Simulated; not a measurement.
# Al(111) with 4 layers of random Al-Ir, 2x2: scattering by chemical disorder, part 2 of 2

How strongly does chemical disorder scatter in Al(111) with 4 layers of random Al-Ir, 2x2?

unnamed code; plane-wave DFT, PBE, PAW files; ballistic transport by layer matching (Landauer), zero bias; PAW set soft_1.

So far. Step 3 (With 8 alloy layers): Over the solved energies the transmission per spin lies between 1.12 and 1.15, out of 5.49 channels of the lead on average (up to 5.59). The log calls the step of a lead's potential too much.

### 4. With 12 alloy layers

System of this step: Al(111) with 12 layers of random Al-Ir, 2x2. The cell holds 72 atoms: 36 Al and 36 Ir. Its edges and angles: a = 5.725 Å, b = 5.725 Å, c = 42.068 Å, α = 90.0°, β = 90.0°, γ = 120.0°. It derives from Al. Regions: lead, 24 atoms (24 Al); scattering region, 48 atoms (36 Ir and 12 Al). The structure is stacked along c, and the current runs across the ab planes.

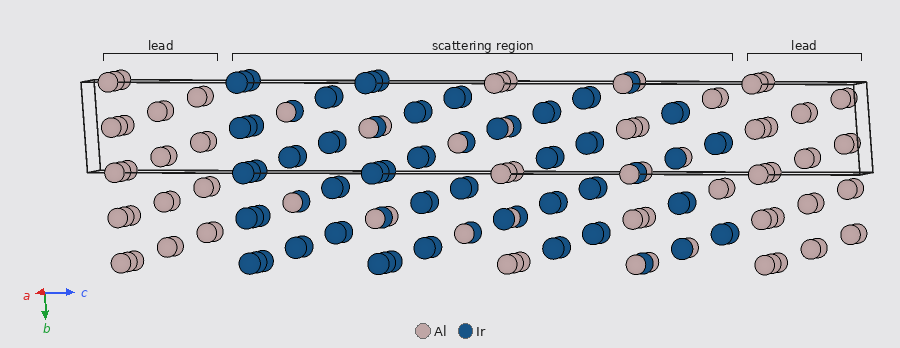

The cell of this step (aluminium light grey, iridium blue). 1×2×1 cells are drawn. Some periodic images of atoms are drawn too.

input.yaml

```yaml
crystal:
  lattice:
    - [5.7246940741, 0.0, 0.0]
    - [-2.862347037, 4.957730497, 0.0]
    - [0.0, 0.0, 42.0677382451]
  atoms:
    - { symbol: Al, position: [0.0, 0.0, 0.0277777778] }
    - { symbol: Al, position: [0.0, 0.5, 0.0277777778] }
    - { symbol: Al, position: [0.5, 0.0, 0.0277777778] }
    - { symbol: Al, position: [0.5, 0.5, 0.0277777778] }
    - { symbol: Al, position: [0.1666666667, 0.3333333333, 0.0833333333] }
    - { symbol: Al, position: [0.1666666667, 0.8333333333, 0.0833333333] }
    - { symbol: Al, position: [0.6666666667, 0.3333333333, 0.0833333333] }
    - { symbol: Al, position: [0.6666666667, 0.8333333333, 0.0833333333] }
    - { symbol: Al, position: [0.3333333333, 0.1666666667, 0.1388888889] }
    - { symbol: Al, position: [0.3333333333, 0.6666666667, 0.1388888889] }
    - { symbol: Al, position: [0.8333333333, 0.1666666667, 0.1388888889] }
    - { symbol: Al, position: [0.8333333333, 0.6666666667, 0.1388888889] }
    - { symbol: Ir, position: [0.0, 0.0, 0.1944444444] }
    - { symbol: Ir, position: [0.0, 0.5, 0.1944444444] }
    - { symbol: Ir, position: [0.5, 0.0, 0.1944444444] }
    - { symbol: Ir, position: [0.5, 0.5, 0.1944444444] }
    - { symbol: Ir, position: [0.1666666667, 0.3333333333, 0.25] }
    - { symbol: Ir, position: [0.1666666667, 0.8333333333, 0.25] }
    - { symbol: Al, position: [0.6666666667, 0.3333333333, 0.25] }
    - { symbol: Ir, position: [0.6666666667, 0.8333333333, 0.25] }
    - { symbol: Ir, position: [0.3333333333, 0.1666666667, 0.3055555556] }
    - { symbol: Ir, position: [0.3333333333, 0.6666666667, 0.3055555556] }
    - { symbol: Ir, position: [0.8333333333, 0.1666666667, 0.3055555556] }
    - { symbol: Ir, position: [0.8333333333, 0.6666666667, 0.3055555556] }
    - { symbol: Ir, position: [0.0, 0.0, 0.3611111111] }
    - { symbol: Al, position: [0.0, 0.5, 0.3611111111] }
    - { symbol: Ir, position: [0.5, 0.0, 0.3611111111] }
    - { symbol: Ir, position: [0.5, 0.5, 0.3611111111] }
    - { symbol: Ir, position: [0.1666666667, 0.3333333333, 0.4166666667] }
    - { symbol: Ir, position: [0.1666666667, 0.8333333333, 0.4166666667] }
    - { symbol: Ir, position: [0.6666666667, 0.3333333333, 0.4166666667] }
    - { symbol: Ir, position: [0.6666666667, 0.8333333333, 0.4166666667] }
    - { symbol: Ir, position: [0.3333333333, 0.1666666667, 0.4722222222] }
    - { symbol: Ir, position: [0.3333333333, 0.6666666667, 0.4722222222] }
    - { symbol: Ir, position: [0.8333333333, 0.1666666667, 0.4722222222] }
    - { symbol: Al, position: [0.8333333333, 0.6666666667, 0.4722222222] }
    - { symbol: Al, position: [0.0, 0.0, 0.5277777778] }
    - { symbol: Ir, position: [0.0, 0.5, 0.5277777778] }
    - { symbol: Al, position: [0.5, 0.0, 0.5277777778] }
    - { symbol: Al, position: [0.5, 0.5, 0.5277777778] }
    - { symbol: Ir, position: [0.1666666667, 0.3333333333, 0.5833333333] }
    - { symbol: Ir, position: [0.1666666667, 0.8333333333, 0.5833333333] }
    - { symbol: Ir, position: [0.6666666667, 0.3333333333, 0.5833333333] }
    - { symbol: Ir, position: [0.6666666667, 0.8333333333, 0.5833333333] }
    - { symbol: Ir, position: [0.3333333333, 0.1666666667, 0.6388888889] }
    - { symbol: Ir, position: [0.3333333333, 0.6666666667, 0.6388888889] }
    - { symbol: Ir, position: [0.8333333333, 0.1666666667, 0.6388888889] }
    - { symbol: Ir, position: [0.8333333333, 0.6666666667, 0.6388888889] }
    - { symbol: Al, position: [0.0, 0.0, 0.6944444444] }
    - { symbol: Al, position: [0.0, 0.5, 0.6944444444] }
    - { symbol: Ir, position: [0.5, 0.0, 0.6944444444] }
    - { symbol: Al, position: [0.5, 0.5, 0.6944444444] }
    - { symbol: Ir, position: [0.1666666667, 0.3333333333, 0.75] }
    - { symbol: Al, position: [0.1666666667, 0.8333333333, 0.75] }
    - { symbol: Ir, position: [0.6666666667, 0.3333333333, 0.75] }
    - { symbol: Ir, position: [0.6666666667, 0.8333333333, 0.75] }
    - { symbol: Al, position: [0.3333333333, 0.1666666667, 0.8055555556] }
    - { symbol: Ir, position: [0.3333333333, 0.6666666667, 0.8055555556] }
    - { symbol: Al, position: [0.8333333333, 0.1666666667, 0.8055555556] }
    - { symbol: Ir, position: [0.8333333333, 0.6666666667, 0.8055555556] }
    - { symbol: Al, position: [0.0, 0.0, 0.8611111111] }
    - { symbol: Al, position: [0.0, 0.5, 0.8611111111] }
    - { symbol: Al, position: [0.5, 0.0, 0.8611111111] }
    - { symbol: Al, position: [0.5, 0.5, 0.8611111111] }
    - { symbol: Al, position: [0.1666666667, 0.3333333333, 0.9166666667] }
    - { symbol: Al, position: [0.1666666667, 0.8333333333, 0.9166666667] }
    - { symbol: Al, position: [0.6666666667, 0.3333333333, 0.9166666667] }
    - { symbol: Al, position: [0.6666666667, 0.8333333333, 0.9166666667] }
    - { symbol: Al, position: [0.3333333333, 0.1666666667, 0.9722222222] }
    - { symbol: Al, position: [0.3333333333, 0.6666666667, 0.9722222222] }
    - { symbol: Al, position: [0.8333333333, 0.1666666667, 0.9722222222] }
    - { symbol: Al, position: [0.8333333333, 0.6666666667, 0.9722222222] }
kpoints:
  mp_grid: { grid: [5, 5, 1] }
hamiltonian:
  xc: pbe
  pseudopotentials: { kind: paw, paw: { folder: soft_1 } }
scf:
  occupations: { method: fermi_dirac, width: 0.1 }
output:
  transmission:
    leads: [[0, 4]]
    kmesh: [10, 10]
    e_range: [-0.05, 0.05]
    de: 0.05
  write_potential: true
  write_density: true
  volumetric_format: npy
```

On the command line:

```
$ dft run input.yaml --threads 4 --pin off --max-ram 15360MiB --backend cpu --events-out ev --progress --plain --runs-dir out
```

Numbers of over 12 decimals in the logs are rounded to 6 here.

Output:

```text
[...]
Crystal: 72 atoms, lattice volume = 1193.945 Å³
Basis set: ecut = 420 eV, 23469 PW (Γ)
Bands: 432, of which v1, the nominal top of the filled ones, is band 360 counted from 1 (359 counted from 0)
Symmetry: 1 space group operations
[...]
k-points: 13 of 25 (time reversal used)
[...]
SCF iter   1: F=—  HF=-449092.033182 eV  |F-HF|=—  |Δ(HF+E_count)|=         —  Δρ=5.16e-2  dr2=3.58e2  ethr=3.10e-3  ⟨swp⟩=6.0  Hψ=20329  notcnv=0  defer=2
[...]
SCF iter  10: F=-449083.354952 eV  HF=-449083.354952 eV  |F-HF|=1.91e-8  |Δ(HF+E_count)|=   5.01e-9  Δρ=5.25e-7  dr2=2.07e-8  ethr=1.39e-11  ⟨swp⟩=9.2  Hψ=15364  notcnv=0
SCF 1 converged in 10 iterations: F = -449083.354952 eV  dr2 = 2.07e-8
[...]
transmission: 354 of 3536 steps passed
transmission: 710 of 3536 steps passed
[...]
transmission: 3536 of 3536 steps passed
SCF converged after 10 iterations
Free energy (F): -449083.354952 eV
[...]
Internal energy: -449081.570908 eV  (E = F + TS)
E sigma→0 (E₀):  -449082.462930 eV
Entropy (-TS):   -1.784044 eV (-24.778 meV/atom)
Fermi energy:    14.282879 eV
[...]
--- Band table (eV; the first three rows and the last of 13) ---
  k-point 0: bands = [... 356 lower, 14.3740, 14.3871, 14.4125, 14.4436, 14.4555, 14.4662, 14.5299, 14.5740, ... 68 higher]
  k-point 1: bands = [... 356 lower, 14.2746, 14.2921, 14.3050, 14.3549, 14.3721, 14.4021, 14.4452, 14.4892, ... 68 higher]
  k-point 2: bands = [... 356 lower, 14.0660, 14.1523, 14.1770, 14.2205, 14.2559, 14.2856, 14.3466, 14.3746, ... 68 higher]
  k-point 12: bands = [... 356 lower, 14.1761, 14.2079, 14.2447, 14.2832, 14.3272, 14.3623, 14.3945, 14.4137, ... 68 higher]
--- Transmission ---
  basis      : 253 plane waves across, 68 finite elements along
  points     : 52, standing for a mesh of 10 x 10
[...]
channels       : 5.590000e0 a spin
[...]
junction   : crystal 0 to crystal 0, 0.70 to 40.43 Å
    transmission   : 8.283014e-1 a spin
[...]
```

It took 20 min on 4 threads of Arm Neoverse V1, shared host; peak memory 10 GiB; 77 min of CPU time.

This step gave:

```
free energy                                   : -449083.3550 eV
energy at zero smearing                       : -449082.4629 eV
Fermi energy                                  : 14.28 eV
transmission per spin nearest the Fermi level : 0.8283
step of the lead's potential                  : 21.4 meV
```

Per spin. The transmission, zone mean by energy, zero at the Fermi level:

| energy (eV) | transmission, zone mean |
| --- | --- |
| -0.0500 | 0.782 |
| 0.0000 | 0.828 |
| 0.0500 | 0.920 |

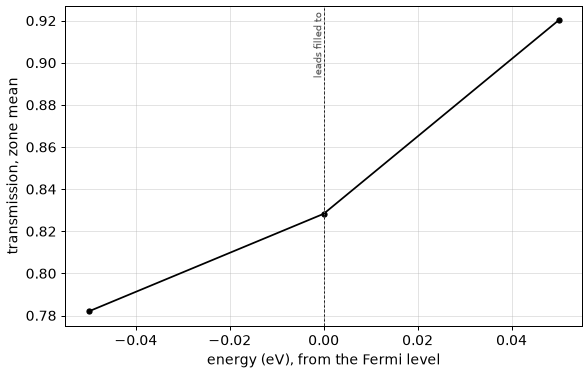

Transmission, zone mean against energy.

Over the solved energies the transmission per spin lies between 0.782 and 0.920, out of 5.51 channels of the lead on average (up to 5.59).

### 5. The fit

This step: plane-wave DFT, PBE, PAW files; ballistic transport by layer matching (Landauer), zero bias; residual resistivity from the slope of the area resistance, atoms on the host's lattice; PAW set soft_1.

This step gave:

* resistivity: 102.4 µΩ cm
* intercept: 0.7554 fΩ m²
* scatter about the fit: 0.07160 fΩ m²

Resistance, by row:

```
run  length (Å)       T  channels N  RA (fΩ m²)
 n4       9.348   1.507        5.49       1.763
 n8        18.7   1.132        5.49       2.569
n12       28.05  0.8435        5.51       3.678
```

The area resistance by length of the alloy:

| length of the alloy (Å) | area resistance (fΩ m²) |
| --- | --- |
| 9.35 | 1.76 |
| 18.70 | 2.57 |
| 28.05 | 3.68 |

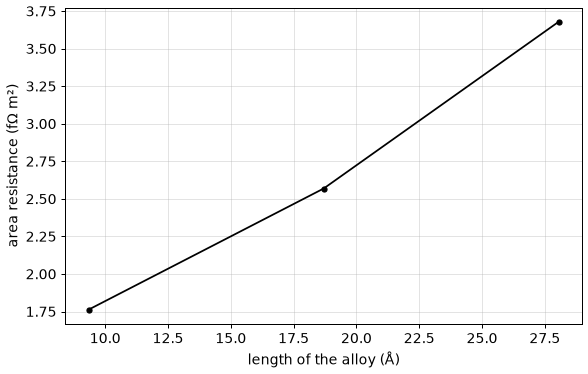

Area resistance against length of the alloy.

The area resistance goes from 1.8 to 3.7 fΩ m² between 9.3 and 28.0 Å, a slope of 102 µΩ cm.

By hand from the end points: (3.678 − 1.763) fΩ m² / (28.05 − 9.35) Å = 102 µΩ cm, since 1 fΩ m² per Å is 1000 µΩ cm.

### 6. Results

| Property | Result |
| --- | --- |
| resistivity from the slope | 102 µΩ cm |
| area resistance over 9.35 Å | 1.76 fΩ m² |
| area resistance over 18.7 Å | 2.57 fΩ m² |
| area resistance over 28.0 Å | 3.68 fΩ m² |

What this shows: The slope gives 102 µΩ cm. The points scatter by 0.072 fΩ m² about the line, with one random draw a length in a 2x2 cell, so the slope is a rough value. Read with a model of isotropic scattering on a spherical Fermi surface and the lead's 1.5×10¹⁵ S/m², this slope means a mean free path near 4.9 Å (a rough figure, since the alloy's own channel count differs); over these lengths the model's slope is within 3 % of its bulk resistivity, though a free path of a few ångströms strains the picture. The atoms sit on the host's lattice, so scattering by size misfit is left out. Spin-orbit coupling is left out, which matters for Ir. A lead's potential steps by up to 30 meV from period to period, which the log calls too much, so longer leads could move the result.

[Logs are printed without paths, hosts, clocks, repeated set-up lines and the standing remarks that a program may print on its own settings, such as how far it seeks lower states.]

[Hosts, paths, dates, database ids (printed as entryN), source tags and the programs' standing remarks are cut or masked in the printed files.]
